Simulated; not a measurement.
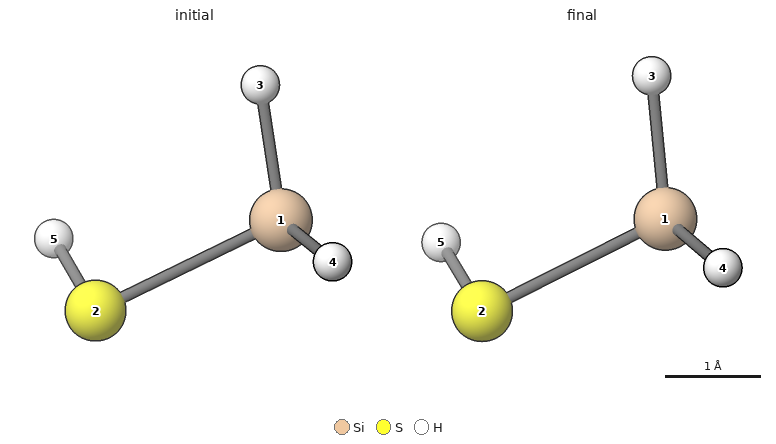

The structure of SiH3S (multiplicity 2) (coarse preliminary run) before (left) and after (right) a relaxation, at one scale.

The picture is a ball-and-stick view, seen at a tilt.

The start comes from a force field.

Level of theory: UKS PBE-D4/def2-SVP.

Input
```yaml
crystal:
  periodic: [false, false, false]
  atoms:
    - {symbol: Si, position_ang: [-0.090800, -0.736500, -0.347900]}
    - {symbol: S, position_ang: [0.303800, 1.402200, -0.312200]}
    - {symbol: H, position_ang: [-0.096500, -1.198800, 1.018000]}
    - {symbol: H, position_ang: [-1.448900, -0.854800, -0.868800]}
    - {symbol: H, position_ang: [1.382200, 1.314300, 0.469400]}
basis:
  gaussian: {orbitals: def2-SVP}
magnetization: {spin_polarized: true, initial_magnetization: 1}
hamiltonian: {xc: pbe, dispersion: d4}
relax: {f_tol: 0.03, max_steps: 200}
```

Question: Summarise the run.

Answer: The largest move after the best rigid fit is that of H3, 0.10 Å. By element the largest moves are H 0.10 Å, Si 0.04 Å, S 0.03 Å. Near-neighbour distances that change, for instance: Si1–H3 1.442 → 1.515 Å, Si1–H4 1.459 → 1.509 Å, S2–H5 1.335 → 1.364 Å, Si1–S2 2.175 → 2.163 Å. Among the angles between lasting bonds that change: S2–Si1–H3 107.5° → 111.3°. The energy falls by 8.65 kJ/mol in 3 accepted moves (4 points after the start). Largest force component: 1.2 eV/Å at the start, 0.015 eV/Å at the end. The line search rejected the trial step at point 3 of the run, counted from 0. The run took about 5 core-seconds on a shared host.
